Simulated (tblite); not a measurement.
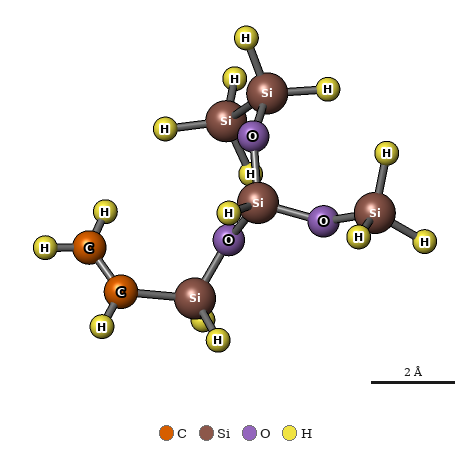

*The input geometry (ball-and-stick view, seen at a tilt).*

**C2H14O3Si5: geometry relaxation (part 1 of 2)**

C2H14O3Si5, SMILES C=C[SiH2]O[Si@@H](O[SiH3])O[SiH2][SiH3], computed with GFN2-xTB geometry optimisation, gas phase (tblite 0.8.0).

## What the program printed
```
step      E/eV     max force
  0    -885.50300    2.355
  1    -885.60698    1.730
  2    -885.67256    0.555
  3    -885.72804    0.605
  4    -885.76931    0.579
  5    -885.79233    0.395
  6    -885.82357    0.387
  7    -885.85420    0.678
  8    -885.88555    0.571
  9    -885.90297    0.227
 10    -885.91148    0.165
 11    -885.91604    0.213
 12    -885.91957    0.168
 13    -885.92285    0.136
 14    -885.92595    0.134
 15    -885.92888    0.148
 16    -885.93140    0.125
 17    -885.93340    0.095
 18    -885.93499    0.097
 19    -885.93636    0.093
 20    -885.93785    0.086
 21    -885.93989    0.108
 22    -885.94277    0.149
 23    -885.94615    0.144
 24    -885.94903    0.101
 25    -885.95105    0.091
 26    -885.95286    0.092
 27    -885.95520    0.115
 28    -885.95780    0.126
 29    -885.95986    0.089
 30    -885.96126    0.083
 31    -885.96250    0.090
 32    -885.96397    0.105
 33    -885.96568    0.112
 34    -885.96717    0.083
 35    -885.96820    0.067
 36    -885.96893    0.067
 37    -885.96970    0.082
 38    -885.97062    0.077
 39    -885.97164    0.069
 40    -885.97265    0.080
 41    -885.97356    0.071
 42    -885.97434    0.065
 43    -885.97506    0.064
 44    -885.97594    0.070
 45    -885.97714    0.082
 46    -885.97876    0.102
 47    -885.98066    0.114
 48    -885.98262    0.117
 49    -885.98462    0.109
 50    -885.98689    0.098
 51    -885.98926    0.130
 52    -885.98879    0.278
 53    -885.99267    0.118
 54    -885.99413    0.117
 55    -885.99612    0.099
 56    -885.99825    0.119
 57    -886.00030    0.144
 58    -886.00423    0.156
 59    -886.00864    0.146
 60    -886.01032    0.234
 61    -886.01425    0.179
 62    -886.01704    0.136
 63    -886.02085    0.126
 64    -886.02428    0.116
 65    -886.02759    0.118
 66    -886.03031    0.084
 67    -886.03256    0.084
 68    -886.03536    0.113
 69    -886.03410    0.244
 70    -886.04124    0.149
 71    -886.04350    0.137
 72    -886.04691    0.108
 73    -886.04794    0.079
 74    -886.04937    0.065
 75    -886.05036    0.068
 76    -886.05150    0.068
 77    -886.05232    0.077
 78    -886.05288    0.073
 79    -886.05330    0.062
 80    -886.05377    0.061
 81    -886.05452    0.062
 82    -886.05524    0.077
 83    -886.05606    0.090
 84    -886.05691    0.080
 85    -886.05791    0.084
 86    -886.05895    0.111
 87    -886.06000    0.079
 88    -886.06088    0.066
 89    -886.06171    0.054
 90    -886.06244    0.074
 91    -886.06328    0.072
 92    -886.06407    0.061
 93    -886.06463    0.043
 94    -886.06498    0.042
 95    -886.06526    0.029
 96    -886.06526    0.029
 97    -886.06538    0.027
 98    -886.06584    0.040
 99    -886.06601    0.042
100    -886.06624    0.036
101    -886.06642    0.037
102    -886.06663    0.041
103    -886.06688    0.047
104    -886.06713    0.036
105    -886.06733    0.032
106    -886.06751    0.031
107    -886.06770    0.032
108    -886.06793    0.031
109    -886.06813    0.029
110    -886.06827    0.026
111    -886.06839    0.024
112    -886.06852    0.030
113    -886.06871    0.035
114    -886.06894    0.034
115    -886.06919    0.032
116    -886.06942    0.038
117    -886.06966    0.036
118    -886.06996    0.049
119    -886.07039    0.058
120    -886.07090    0.066
121    -886.07136    0.058
122    -886.07169    0.044
123    -886.07199    0.039
124    -886.07236    0.052
125    -886.07283    0.061
126    -886.07327    0.059
127    -886.07361    0.046
128    -886.07392    0.047
129    -886.07428    0.057
130    -886.07467    0.049
131    -886.07499    0.041
132    -886.07523    0.032
133    -886.07547    0.039
134    -886.07581    0.054
135    -886.07625    0.053
136    -886.07668    0.042
137    -886.07699    0.035
138    -886.07722    0.034
139    -886.07746    0.037
140    -886.07777    0.043
141    -886.07811    0.036
142    -886.07839    0.026
143    -886.07858    0.026
144    -886.07875    0.028
145    -886.07899    0.036
146    -886.07936    0.039
147    -886.07977    0.051
148    -886.08007    0.042
149    -886.08030    0.030
150    -886.08051    0.034
151    -886.08090    0.038
152    -886.08157    0.047
153    -886.08239    0.053
154    -886.08298    0.042
155    -886.08334    0.034
156    -886.08360    0.035
157    -886.08395    0.038
158    -886.08438    0.038
159    -886.08474    0.041
160    -886.08498    0.029
161    -886.08518    0.032
162    -886.08543    0.033
163    -886.08574    0.040
164    -886.08606    0.039
165    -886.08639    0.048
166    -886.08682    0.050
167    -886.08735    0.052
168    -886.08787    0.047
169    -886.08830    0.034
170    -886.08863    0.041
171    -886.08897    0.045
172    -886.08940    0.049
173    -886.09010    0.054
174    -886.09073    0.053
175    -886.09134    0.055
176    -886.09194    0.043
177    -886.09248    0.043
178    -886.09303    0.056
179    -886.09361    0.053
180    -886.09412    0.080
181    -886.09464    0.052
182    -886.09506    0.045
183    -886.09548    0.051
184    -886.09583    0.052
185    -886.09630    0.044
186    -886.09678    0.045
187    -886.09730    0.049
188    -886.09780    0.045
189    -886.09834    0.047
190    -886.09897    0.062
191    -886.09975    0.065
192    -886.10065    0.057
193    -886.10154    0.053
194    -886.10220    0.041
195    -886.10260    0.046
196    -886.10291    0.041
197    -886.10321    0.033
198    -886.10355    0.044
199    -886.10389    0.038
200    -886.10425    0.040
201    -886.10462    0.039
202    -886.10501    0.043
203    -886.10534    0.040
204    -886.10558    0.033
205    -886.10582    0.036
206    -886.10609    0.043
207    -886.10631    0.041
208    -886.10648    0.026
209    -886.10663    0.031
210    -886.10679    0.030
211    -886.10700    0.041
212    -886.10721    0.039
213    -886.10743    0.027
214    -886.10768    0.033
215    -886.10800    0.053
216    -886.10837    0.062
217    -886.10878    0.058
218    -886.10923    0.044
219    -886.10969    0.043
220    -886.11021    0.063
221    -886.11068    0.061
222    -886.11101    0.040
223    -886.11136    0.036
224    -886.11169    0.039
225    -886.11199    0.048
226    -886.11224    0.039
227    -886.11244    0.030
228    -886.11260    0.024
229    -886.11273    0.029
230    -886.11286    0.025
231    -886.11298    0.020
232    -886.11310    0.021
233    -886.11321    0.030
234    -886.11331    0.030
235    -886.11339    0.020
236    -886.11346    0.018
237    -886.11353    0.016
238    -886.11360    0.018
239    -886.11370    0.026
240    -886.11380    0.029
241    -886.11392    0.024
242    -886.11404    0.023
243    -886.11414    0.021
244    -886.11424    0.027
245    -886.11437    0.034
246    -886.11454    0.033
247    -886.11476    0.031
248    -886.11499    0.031
249    -886.11522    0.036
250    -886.11543    0.039
251    -886.11564    0.040
252    -886.11587    0.040
253    -886.11612    0.038
254    -886.11639    0.044
255    -886.11681    0.059
256    -886.11732    0.071
257    -886.11797    0.076
258    -886.11875    0.071
259    -886.11959    0.071
260    -886.12003    0.093
261    -886.12130    0.104
262    -886.12231    0.077
263    -886.12198    0.145
264    -886.12493    0.124
265    -886.12627    0.050
266    -886.12772    0.060
267    -886.12917    0.088
268    -886.13105    0.073
269    -886.13265    0.070
270    -886.13368    0.060
271    -886.13481    0.049
272    -886.13544    0.050
273    -886.13590    0.043
274    -886.13629    0.060
275    -886.13667    0.047
276    -886.13702    0.036
277    -886.13724    0.029
278    -886.13747    0.035
279    -886.13764    0.032
280    -886.13778    0.029
281    -886.13790    0.027
282    -886.13805    0.026
283    -886.13823    0.028
284    -886.13843    0.036
285    -886.13865    0.032
286    -886.13889    0.031
287    -886.13916    0.028
288    -886.13939    0.033
289    -886.13957    0.036
290    -886.13972    0.027
291    -886.13985    0.024
292    -886.13998    0.027
293    -886.14011    0.032
294    -886.14023    0.024
295    -886.14038    0.023
296    -886.14056    0.030
297    -886.14076    0.050
298    -886.14096    0.049
299    -886.14113    0.030
300    -886.14127    0.025
301    -886.14142    0.026
302    -886.14157    0.034
303    -886.14172    0.030
304    -886.14186    0.022
305    -886.14198    0.026
306    -886.14212    0.034
307    -886.14226    0.035
308    -886.14239    0.034
309    -886.14253    0.025
310    -886.14268    0.030
311    -886.14286    0.033
312    -886.14303    0.030
313    -886.14319    0.023
314    -886.14332    0.027
315    -886.14346    0.030
316    -886.14360    0.030
317    -886.14373    0.025
318    -886.14385    0.023
319    -886.14397    0.027
320    -886.14411    0.036
321    -886.14425    0.033
322    -886.14436    0.021
323    -886.14445    0.021
324    -886.14455    0.025
325    -886.14469    0.034
326    -886.14483    0.030
327    -886.14494    0.022
328    -886.14503    0.028
329    -886.14513    0.038
330    -886.14524    0.041
331    -886.14536    0.030
332    -886.14543    0.015
333    -886.14547    0.016
334    -886.14550    0.021
335    -886.14554    0.022
336    -886.14557    0.015
337    -886.14560    0.008
338    -886.14561    0.010
339    -886.14563    0.009
340    -886.14565    0.011
341    -886.14566    0.010
342    -886.14568    0.008
343    -886.14569    0.011
344    -886.14571    0.010
345    -886.14573    0.012
346    -886.14576    0.012
347    -886.14578    0.011
348    -886.14580    0.009
349    -886.14581    0.009
350    -886.14583    0.010
351    -886.14585    0.011
352    -886.14587    0.014
353    -886.14590    0.015
354    -886.14592    0.010
355    -886.14594    0.009
356    -886.14595    0.008
357    -886.14597    0.013
358    -886.14598    0.013
359    -886.14601    0.011
360    -886.14603    0.011
361    -886.14604    0.008
362    -886.14605    0.007
363    -886.14606    0.007
364    -886.14607    0.010
365    -886.14609    0.011
366    -886.14611    0.011
367    -886.14612    0.010
368    -886.14614    0.008
369    -886.14615    0.010
370    -886.14617    0.012
371    -886.14619    0.015
372    -886.14623    0.014
373    -886.14625    0.013
374    -886.14628    0.013
375    -886.14630    0.012
376    -886.14633    0.016
377    -886.14637    0.013
378    -886.14639    0.010
379    -886.14641    0.009
380    -886.14643    0.007
381    -886.14644    0.009
382    -886.14646    0.008
383    -886.14647    0.009
384    -886.14648    0.011
385    -886.14649    0.009
386    -886.14650    0.008
387    -886.14652    0.008
388    -886.14652    0.009
389    -886.14653    0.009
390    -886.14654    0.008
391    -886.14655    0.007
392    -886.14656    0.007
393    -886.14656    0.006
394    -886.14657    0.006
395    -886.14657    0.004
396    -886.14658    0.005
397    -886.14658    0.007
398    -886.14658    0.008
399    -886.14659    0.007
400    -886.14659    0.004
```

## Trajectory as extended XYZ (Å, eV, eV/Å), 12 frames, from step=0 to step=400
```
24
Properties=species:S:1:pos:R:3:forces:R:3 step=0 energy=-885.50300
C    -2.0744    1.2838    2.7766   -1.4250  -0.0810  -0.8530
C    -2.8282    1.2205    1.6532    0.5850  -0.1780   2.2740
Si   -2.1937    1.2531   -0.0605    0.2980   0.2690  -1.6150
O    -0.7565    0.4839   -0.2356    0.1710  -0.8960  -0.2360
Si   -0.2032   -1.0540   -0.4864    0.3270   0.2290  -0.0790
O    -0.0677   -1.3299   -2.1138    0.0110  -0.3000   0.6360
Si    0.1344   -2.6091   -3.1354    0.0400  -0.0340   0.2150
O     1.2633   -1.2446    0.2572   -0.7250   0.4030  -0.5860
Si    2.7487   -0.5254    0.3326    0.0700   0.3890  -0.0270
Si    2.5899    1.7165    0.9144   -0.2230  -0.1450  -0.1190
H    -2.5562    1.2529    3.7548    0.3060   0.0330  -0.2370
H    -1.0038    1.3775    2.7562   -0.0070  -0.0410  -0.0780
H    -3.9068    1.1274    1.7478    0.1490   0.0740   0.2140
H    -2.0295    2.6675   -0.4828    0.2580  -0.3460   0.0180
H    -3.2105    0.6392   -0.9536    0.2490   0.0040   0.1630
H    -1.1615   -2.0203    0.0946    0.5600   0.3320  -0.1490
H    -1.0055   -3.5448   -2.9759    0.2250   0.2630   0.0450
H     0.1766   -2.1316   -4.5319   -0.0360   0.1990   0.4010
H     1.3988   -3.3153   -2.8128   -0.2890   0.2250   0.0000
H     3.4291   -0.6707   -0.9761   -0.1810  -0.1740   0.1430
H     3.5595   -1.2396    1.3438   -0.3650  -0.2390  -0.1810
H     3.9495    2.3018    1.1087   -0.4230  -0.0870  -0.0210
H     1.8331    1.8896    2.1896    0.2240   0.1360  -0.3170
H     1.9030    2.4914   -0.1573    0.2000  -0.0350   0.3880
24
Properties=species:S:1:pos:R:3:forces:R:3 step=36 energy=-885.96893
C    -2.0217    1.2128    2.6748   -0.0240   0.0230  -0.0500
C    -2.8301    1.2284    1.6246    0.0100   0.0260  -0.0110
Si   -2.2120    1.2650   -0.1600    0.0370  -0.0400   0.0260
O    -0.8833    0.3300   -0.2288    0.0190  -0.0100  -0.0020
Si   -0.2515   -1.1427   -0.3628   -0.0050  -0.0120   0.0140
O    -0.2141   -1.4633   -1.9423    0.0070  -0.0120   0.0220
Si    0.1386   -2.5681   -3.0702   -0.0020   0.0180  -0.0110
O     1.2314   -1.1407    0.2514   -0.0040   0.0300  -0.0160
Si    2.7218   -0.4778    0.2981   -0.0180   0.0010   0.0070
Si    2.5310    1.7370    0.8867    0.0060   0.0090   0.0000
H    -2.3806    1.1732    3.6929    0.0080   0.0130  -0.0020
H    -0.9515    1.2422    2.5476    0.0180  -0.0540   0.0350
H    -3.8995    1.2158    1.8016    0.0050   0.0070  -0.0110
H    -1.7033    2.5656   -0.5931   -0.0090   0.0390   0.0230
H    -3.2409    0.7385   -1.0612   -0.0090  -0.0140   0.0180
H    -0.9763   -2.1592    0.3697   -0.0140   0.0260   0.0120
H    -0.9467   -3.5486   -3.0638    0.0060  -0.0340  -0.0080
H     0.1801   -1.7834   -4.2991    0.0090   0.0230  -0.0340
H     1.4213   -3.1978   -2.7623    0.0150  -0.0240   0.0000
H     3.3643   -0.7254   -1.0020   -0.0250  -0.0060  -0.0320
H     3.3694   -1.3656    1.2718    0.0120  -0.0200   0.0250
H     3.8628    2.3336    1.0906   -0.0370  -0.0130   0.0050
H     1.8096    1.9585    2.1513    0.0090   0.0180  -0.0190
H     1.8695    2.5918   -0.1080   -0.0150   0.0070   0.0090
24
Properties=species:S:1:pos:R:3:forces:R:3 step=72 energy=-886.04691
C    -1.9063    0.9511    2.5864    0.0700   0.0330  -0.0200
C    -2.5786    1.4599    1.5637    0.0030  -0.0250   0.0140
Si   -2.0889    1.2792   -0.2477    0.0170  -0.0380   0.0230
O    -0.9795    0.1107   -0.4175    0.0390  -0.0100   0.0190
Si   -0.3853   -1.3594   -0.1350    0.0160  -0.0010  -0.0360
O    -0.4101   -2.2006   -1.5095   -0.0160  -0.0340  -0.0320
Si    0.2414   -2.4844   -2.9665   -0.0380   0.0550  -0.0110
O     1.1274   -1.1845    0.3752   -0.0160  -0.0010   0.0670
Si    2.5704   -0.4370    0.2414   -0.0200  -0.0340  -0.0110
Si    2.3304    1.7799    0.8104    0.0070  -0.0020   0.0130
H    -2.2247    1.0702    3.6125    0.0080  -0.0130  -0.0190
H    -0.9890    0.3964    2.4397   -0.1040   0.0160  -0.0240
H    -3.4881    2.0130    1.7724    0.0340   0.0050   0.0160
H    -1.4134    2.4649   -0.7755   -0.0020   0.0270   0.0000
H    -3.2561    0.8782   -1.0350   -0.0590   0.0170  -0.0270
H    -1.1289   -2.0997    0.8595    0.0460  -0.0130  -0.0420
H    -0.6355   -3.5089   -3.5384    0.0290   0.0500   0.0670
H     0.2262   -1.2419   -3.7439   -0.0030  -0.0200  -0.0080
H     1.6162   -2.9554   -2.7947    0.0010  -0.0200   0.0170
H     3.0732   -0.6607   -1.1242   -0.0130  -0.0090  -0.0140
H     3.3655   -1.2785    1.1458    0.0340   0.0170   0.0140
H     3.6603    2.3914    0.9746   -0.0290   0.0050  -0.0030
H     1.6336    2.0158    2.0838   -0.0070   0.0030   0.0110
H     1.6282    2.6200   -0.1699    0.0020  -0.0100  -0.0140
24
Properties=species:S:1:pos:R:3:forces:R:3 step=109 energy=-886.06813
C    -1.8791    0.8997    2.5536   -0.0050  -0.0100  -0.0020
C    -2.4666    1.5434    1.5563    0.0050  -0.0050   0.0060
Si   -2.0574    1.2658   -0.2604    0.0140  -0.0120  -0.0200
O    -0.9989    0.0455   -0.3955   -0.0020  -0.0150  -0.0060
Si   -0.3913   -1.4146   -0.0875   -0.0040   0.0030   0.0150
O    -0.3636   -2.2543   -1.4619    0.0060   0.0270   0.0100
Si    0.2900   -2.4197   -2.9344   -0.0040   0.0000   0.0130
O     1.0932   -1.2203    0.5002   -0.0060   0.0060  -0.0190
Si    2.5104   -0.4489    0.2451   -0.0070  -0.0070   0.0030
Si    2.2353    1.7732    0.7828   -0.0030   0.0000  -0.0020
H    -2.1331    1.0588    3.5907    0.0000   0.0240   0.0170
H    -1.1117    0.1663    2.3630    0.0190  -0.0150   0.0060
H    -3.2343    2.2701    1.7925   -0.0040   0.0200   0.0050
H    -1.3596    2.4079   -0.8568    0.0000  -0.0100   0.0050
H    -3.2672    0.8930   -1.0019    0.0010  -0.0030   0.0030
H    -1.1478   -2.1868    0.8697    0.0070  -0.0040  -0.0110
H    -0.5838   -3.4156   -3.5482   -0.0030  -0.0040  -0.0150
H     0.2618   -1.1343   -3.6340    0.0060   0.0070  -0.0190
H     1.6663   -2.8955   -2.7864    0.0040  -0.0020   0.0030
H     2.9237   -0.6911   -1.1483   -0.0080   0.0010   0.0070
H     3.3938   -1.2460    1.1077   -0.0050   0.0060   0.0060
H     3.5488    2.4173    0.9411    0.0070   0.0010   0.0030
H     1.5256    2.0255    2.0459   -0.0120  -0.0040  -0.0020
H     1.5337    2.5806   -0.2257   -0.0080  -0.0080  -0.0070
```

Timing: the GFN2-xTB geometry optimisation behind this (24 atoms in its input) needed 12 s on one thread of Intel Xeon Platinum 8259CL. The host was shared with other jobs, which can slow a run.
